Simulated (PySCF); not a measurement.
```yaml
atoms:
  - { symbol: C, position_ang: [-2.7827, -0.1621, 0.6430] }
  - { symbol: C, position_ang: [-1.4804, -0.3343, 0.4548] }
  - { symbol: N, position_ang: [-0.6756, 0.3865, -0.4036] }
  - { symbol: Si, position_ang: [-1.2509, 1.7811, -1.2518] }
  - { symbol: C, position_ang: [0.6571, -0.1654, -0.6270] }
  - { symbol: C, position_ang: [0.5693, -1.4544, -1.4438] }
  - { symbol: C, position_ang: [1.3995, -0.2956, 0.6877] }
  - { symbol: C, position_ang: [1.8197, -1.4414, 1.1989] }
  - { symbol: C, position_ang: [1.6208, 1.0139, 1.3833] }
  - { symbol: H, position_ang: [-3.3566, 0.5649, 0.0968] }
  - { symbol: H, position_ang: [-3.3129, -0.7592, 1.3622] }
  - { symbol: H, position_ang: [-0.9518, -1.0900, 1.0234] }
  - { symbol: H, position_ang: [-1.8282, 2.7101, -0.2784] }
  - { symbol: H, position_ang: [-2.2366, 1.4324, -2.2816] }
  - { symbol: H, position_ang: [-0.0665, 2.3651, -1.8815] }
  - { symbol: H, position_ang: [1.2039, 0.5711, -1.2276] }
  - { symbol: H, position_ang: [0.0647, -1.2436, -2.3843] }
  - { symbol: H, position_ang: [-0.0014, -2.2136, -0.9150] }
  - { symbol: H, position_ang: [1.5643, -1.8364, -1.6572] }
  - { symbol: H, position_ang: [2.3460, -1.4706, 2.1388] }
  - { symbol: H, position_ang: [1.6694, -2.3912, 0.7176] }
  - { symbol: H, position_ang: [0.6667, 1.5066, 1.5653] }
  - { symbol: H, position_ang: [2.2185, 1.6754, 0.7566] }
  - { symbol: H, position_ang: [2.1321, 0.8708, 2.3312] }
```

Geometry: GFN2-xTB.

All numbers below come from PBE0/pcSseg-1, SCF density, gas phase, non-relativistic (PySCF 2.14.0).

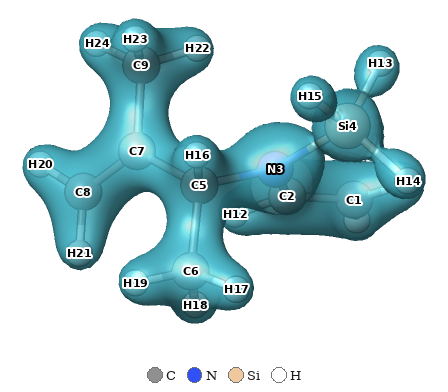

C$_{7}$H$_{15}$NSi (SMILES C=CN([SiH3])[C@H](C)C(=C)C). Isosurface of the total electron density at 0.8 e/Å³ (cyan), seen across its widest extent.

Question: How is the density connected at this value?

Answer: At this value the surface falls into two separate pieces. It bridges the sampled C–C (1.32 Å), C–N (1.38 Å), Si–N (1.73 Å) and C–H (1.07 Å) contacts, where the density stays above the isovalue. On the grid the lowest density along these lines, outside the cores, is 2.3 e/Å³ (C–C, 1.32 Å), 2.1 e/Å³ (C–N, 1.38 Å), 0.91 e/Å³ (Si–N, 1.73 Å) and 1.9 e/Å³ (C–H, 1.07 Å).

The PBE0/pcSseg-1 NMR shielding run behind this (24 atoms in its input) needed 97 s of wall time on one thread of Arm Neoverse V1, with a peak memory of 1.1 GiB. The host was shared with other jobs, which can slow a run.
